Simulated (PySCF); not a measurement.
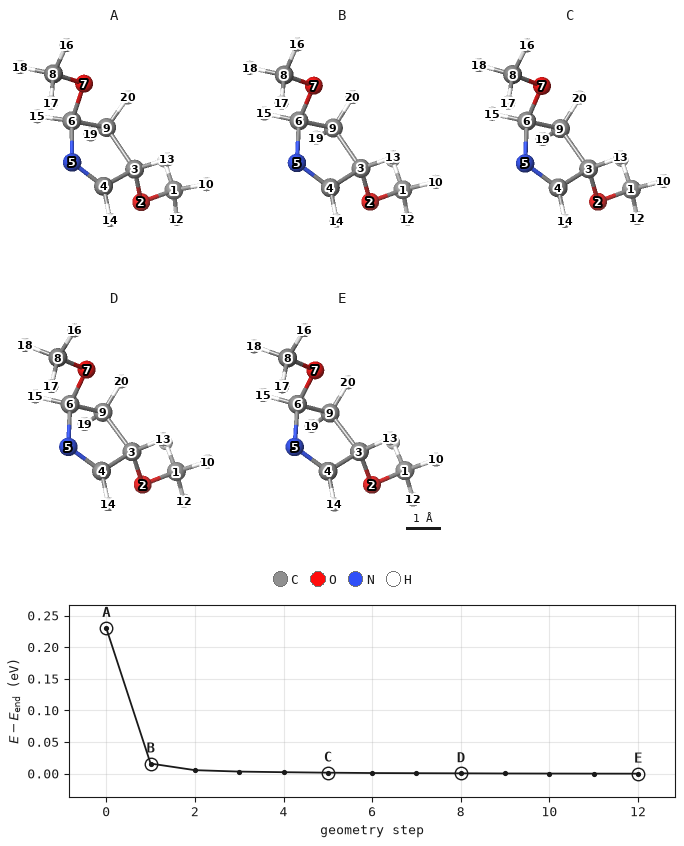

Frames of a relaxation of C$_{6}$H$_{11}$NO$_{2}$, marked on the history of the run. Style: ball-and-stick. Shown from a free direction.

The start comes from GFN2-xTB. Its atoms were then displaced at random by about 0.01 Å.

Level of theory: PBE0-D3(BJ)/def2-SVP geometry optimisation, gas phase (PySCF 2.14.0, density-fitted response routines). 

Q: Describe the path.

A: The largest move after the best rigid fit is that of an H atom, 0.34 Å. By element the largest moves are H 0.34 Å, N 0.19 Å, C 0.18 Å, O 0.15 Å. Among the contacts that change: C–N 1.217 → 1.267 Å, C–C 1.541 → 1.510 Å, C–H 1.071 → 1.101 Å, C–C 1.555 → 1.530 Å. Bond angles that change, for instance: C–C–H 111.4° → 115.6°, C–C–H 118.4° → 121.5°, C–N–C 110.3° → 107.8°. After 12 geometry steps the energy has fallen by 0.230 eV. From step 0 to 1: an H atom moves most (0.14 Å), energy −0.214 eV. From step 1 to 5: an H atom moves most (0.09 Å), energy −0.014 eV. From step 5 to 8: an H atom moves most (0.12 Å), energy −0.001 eV. From step 8 to 12: an H atom moves most (0.09 Å), energy −0.001 eV.

```csv
step,"E − E(0), eV"
0,0.0000
1,-0.2143
2,-0.2247
3,-0.2270
4,-0.2279
5,-0.2287
6,-0.2293
7,-0.2295
8,-0.2297
9,-0.2299
10,-0.2301
11,-0.2302
12,-0.2303
```

Cost: the PBE0-D3(BJ)/def2-SVP geometry optimisation behind this (20 atoms in its input) needed 5.2 min on one thread of AMD EPYC 7R43, with a peak memory of 0.7 GiB. The host was shared with other jobs, which can slow a run.
